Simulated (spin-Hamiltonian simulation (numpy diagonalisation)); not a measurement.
# Simulated EPR of a nitrogen-centred radical

The curve is the simulated first-derivative EPR signal of a nitrogen-centred radical in a powder at 9.3 GHz. The parameters are chosen ones, not those of a real sample.

| parameter | value |
| --- | --- |
| electron spin S | 1/2 |
| g along x, y, z | 2.0082, 2.0050, 2.0022 |
| A(¹⁴N) along x, y, z (MHz) | 22.8, 23.9, 102 |
| isotopes | natural |
| microwave frequency (GHz) | 9.3 |
| line width, peak to peak (mT) | 0.4 |

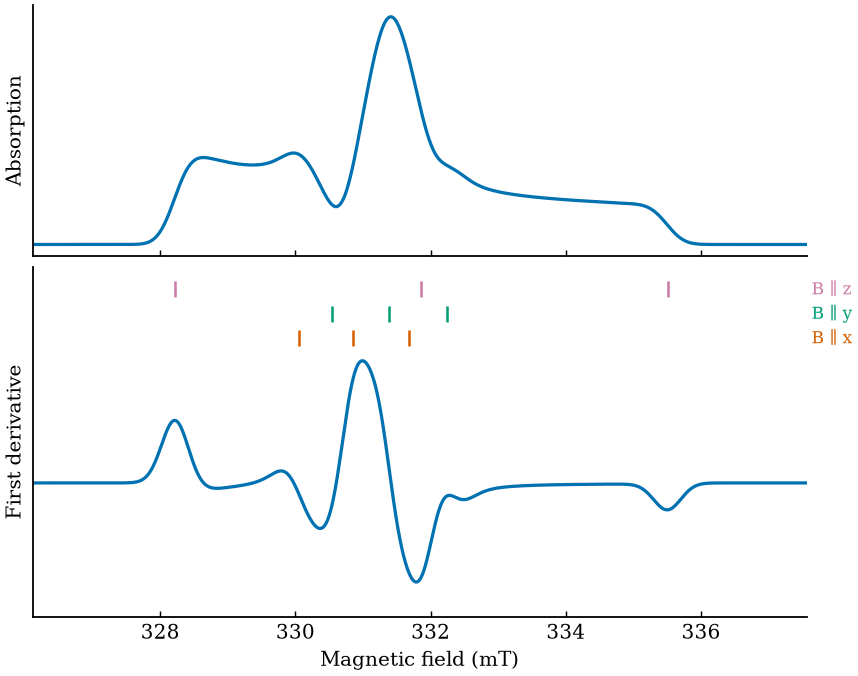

The marks above the curve show where single crystallites absorb with the field along the named axis, the nucleus included.

**How do the three marks for a field along z give the size of the hyperfine constant?** They run from 328.2 to 335.5 mT, 3.64 mT a step. With g = 2.002, |A| = g μ_B ΔB / h = 102 MHz.
